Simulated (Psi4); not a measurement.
# CH5N (methylamine): BP86/cc-pVTZ (density fitting with cc-pvqz-jkfit, sweep point 5)

Aim: the vertical electron affinity of CH5N (methylamine) at BP86/cc-pVTZ (density fitting with cc-pvqz-jkfit, sweep point 5), from 2 runs. Input form: a Python script.

The results are computed with Psi4 1.11.

3 further runs of the same task are left out: 3 that didn't finish.

**1. Starting point**

CH5N has 7 atoms, charge 0, and is taken as a singlet. SMILES: `CN`. The shape is that of a PBE0-D4/def2-TZVP optimisation.

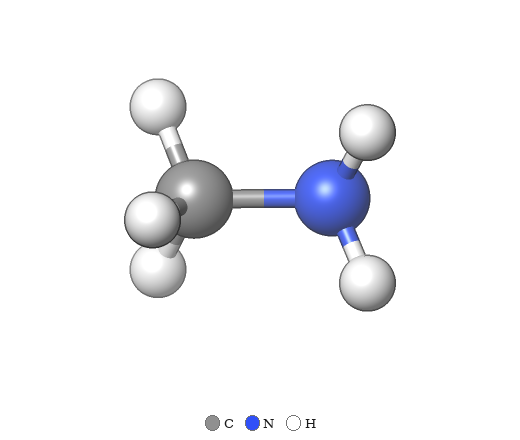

The structure, seen from a chosen angle (carbon grey, nitrogen blue, hydrogen white).

**2. A single-point energy at BP86/cc-pVTZ (density fitting with cc-pvqz-jkfit, sweep point 5)**

run.py

```python
import psi4

psi4.set_memory('1600 MB')
psi4.set_num_threads(1)
psi4.core.set_output_file('output.dat', False)

molecule = psi4.geometry("""
0 1
C     -0.473800    -0.138400    -0.281500
N      0.801600     0.390900     0.170500
H     -0.984400    -0.806400     0.427500
H     -0.327200    -0.690700    -1.212500
H     -1.150500     0.689300    -0.505500
H      1.448000    -0.360600     0.373500
H      0.686300     0.915800     1.027900
symmetry c1
""")

psi4.set_options({
    'basis': 'cc-pVTZ',
    'reference': 'rks',
    'puream': True,
    'scf_type': 'df',
    'dft_radial_points': 99,
    'dft_spherical_points': 590,
    'df_basis_scf': 'cc-pvqz-jkfit',
})

result = psi4.energy('bp86', molecule=molecule)
print('E =', round(result, 9))
```

Launch:

```sh
$ python run.py
```

output.dat:

```text
[...]
  Running in c1 symmetry.
[...]
  Nuclear repulsion =   42.140878598199343
[...]
  Multiplicity = 1
[...]
  Nalpha       = 9
  Nbeta        = 9
[...]
    Number of basis functions: 130
[...]
   @DF-RKS iter   1:   -95.46053386797800   -2.62083e-02   7.53153e-03 ADIIS/DIIS
[...]
   @DF-RKS iter   8:   -95.89390794637329   -2.73476e-08   7.43292e-07 DIIS
[...]
    Orbital Energies [Eh]
    ---------------------
    Doubly Occupied:
       1A    -13.976145     2A     -9.909819     3A     -0.799972
       4A     -0.595740     5A     -0.441914     6A     -0.395230
       7A     -0.358954     8A     -0.323588     9A     -0.194509
[...]
  @DF-RKS Final Energy:   -95.89390794637329
   => Energetics <=
    Nuclear Repulsion Energy =             42.1408785981993432
    One-Electron Energy =                -211.8805152634407136
    Two-Electron Energy =                  88.0625080771004036
    DFT Exchange-Correlation Energy =     -14.2167793582323263
    Empirical Dispersion Energy =           0.0000000000000000
    VV10 Nonlocal Energy =                  0.0000000000000000
    Total Energy =                        -95.8939079463732895
[...]
 Multipole Moments:
 ------------------------------------------------------------------------------------
     Multipole            Electronic (a.u.)      Nuclear  (a.u.)        Total (a.u.)
 ------------------------------------------------------------------------------------
 L = 1.  Multiply by 2.5417464519 to convert [e a0] to [Debye]
 Dipole X            :          0.9696642           -1.0956830           -0.1260188
 Dipole Y            :          0.5066615           -0.7749266           -0.2682651
 Dipole Z            :          0.1404983            0.2360722            0.3765704
 Magnitude           :                                                    0.4792204
[...]
```

The script printed:

```text
E = -95.893907946
```

Run time: 21 s. Hardware: 1 thread of Intel Xeon Platinum 8488C (Sapphire Rapids), shared host; peak memory 0.98 GiB.

**3. The doublet anion at the same level**

calc.py

```python
import psi4

psi4.set_memory(1600000000)
psi4.set_num_threads(1)
psi4.set_output_file('ch5n.out', False)

mol = psi4.geometry("""
-1 2
C     -0.473800    -0.138400    -0.281500
N      0.801600     0.390900     0.170500
H     -0.984400    -0.806400     0.427500
H     -0.327200    -0.690700    -1.212500
H     -1.150500     0.689300    -0.505500
H      1.448000    -0.360600     0.373500
H      0.686300     0.915800     1.027900
units angstrom
symmetry c1
""")

psi4.set_options({
    'basis': 'cc-pVTZ',
    'reference': 'uks',
    'puream': True,
    'scf_type': 'df',
    'dft_radial_points': 99,
    'dft_spherical_points': 590,
    'df_basis_scf': 'cc-pvqz-jkfit',
    'maxiter': 150,
})

e_tot = psi4.energy('BP86', molecule=mol)
print(f'BP86 energy: {e_tot:.10f} Eh')
```

Launch:

```sh
$ python calc.py
```

ch5n.out:

```text
[...]
  Running in c1 symmetry.
[...]
  Nuclear repulsion =   42.140878598199343
[...]
  Multiplicity = 2
[...]
  Nalpha       = 10
  Nbeta        = 9
[...]
    Number of basis functions: 130
[...]
   @DF-UKS iter   1:   -94.91812181528607    5.16204e-01   1.00057e-02 ADIIS/DIIS
[...]
   @DF-UKS iter  10:   -95.80152244739827   -4.48767e-08   4.20622e-07 DIIS
[...]
   @S^2 Observed:                7.507954805E-01
[...]
    Orbital Energies [Eh]
    ---------------------
    Alpha Occupied:
       1A    -13.754775     2A     -9.698282     3A     -0.584366
       4A     -0.387199     5A     -0.228615     6A     -0.186644
       7A     -0.152759     8A     -0.117177     9A      0.014589
      10A      0.169740
    Alpha Virtual:
      11A      0.206341    12A      0.223713    13A      0.248886
      14A      0.266316    15A      0.336125    16A      0.424914
      17A      0.431923    18A      0.478500    19A      0.500485
      20A      0.558807    21A      0.598605    22A      0.600628
      23A      0.606464    24A      0.617124    25A      0.674977
[...]
  @DF-UKS Final Energy:   -95.80152244739827
   => Energetics <=
    Nuclear Repulsion Energy =             42.1408785981993432
    One-Electron Energy =                -215.5878501742536173
    Two-Electron Energy =                  92.0209711556741752
    DFT Exchange-Correlation Energy =     -14.3755220270181816
    Empirical Dispersion Energy =           0.0000000000000000
    VV10 Nonlocal Energy =                  0.0000000000000000
    Total Energy =                        -95.8015224473982698
[...]
 Multipole Moments:
 ------------------------------------------------------------------------------------
     Multipole            Electronic (a.u.)      Nuclear  (a.u.)        Total (a.u.)
 ------------------------------------------------------------------------------------
 L = 1.  Multiply by 2.5417464519 to convert [e a0] to [Debye]
 Dipole X            :          0.9888052           -1.0956830           -0.1068778
 Dipole Y            :          0.8549429           -0.7749266            0.0800163
 Dipole Z            :         -0.5162899            0.2360722           -0.2802177
 Magnitude           :                                                    0.3103988
[...]
```

On the terminal:

```text
BP86 energy: -95.8015224474 Eh
```

It took 38 s on 1 thread of Intel Xeon Platinum 8488C (Sapphire Rapids), shared host; peak memory 0.98 GiB.

**4. What came out**

Level: BP86/cc-pVTZ (density fitting with cc-pvqz-jkfit, sweep point 5).

| quantity | value |
| --- | --- |
| singlet CH5N: total energy | -95.89391 Eh |
| singlet CH5N: dipole moment | 1.22 D |
| singlet CH5N: HOMO energy | -5.29 eV |
| singlet CH5N: LUMO energy | 0.61 eV |
| singlet CH5N: HOMO–LUMO gap | 5.90 eV |
| doublet anion: total energy | -95.80152 Eh |
| doublet anion: HOMO energy (highest over α and β) | 4.62 eV |
| doublet anion: LUMO energy (lowest over α and β) | 5.33 eV |
| doublet anion: ⟨S²⟩ | 0.751 |
| vertical electron affinity (to the doublet anion) | -2.514 eV |

**Reading.** The anion lies 2.51 eV (243 kJ/mol) above the neutral: the electron isn't bound at this level, and such a value depends on the basis. Without diffuse functions anions come out too high. The HOMO (doublet anion) lies at positive energy, 4.62 eV, as semi-local functionals often give for anions; only total energies tell whether the electron is bound.
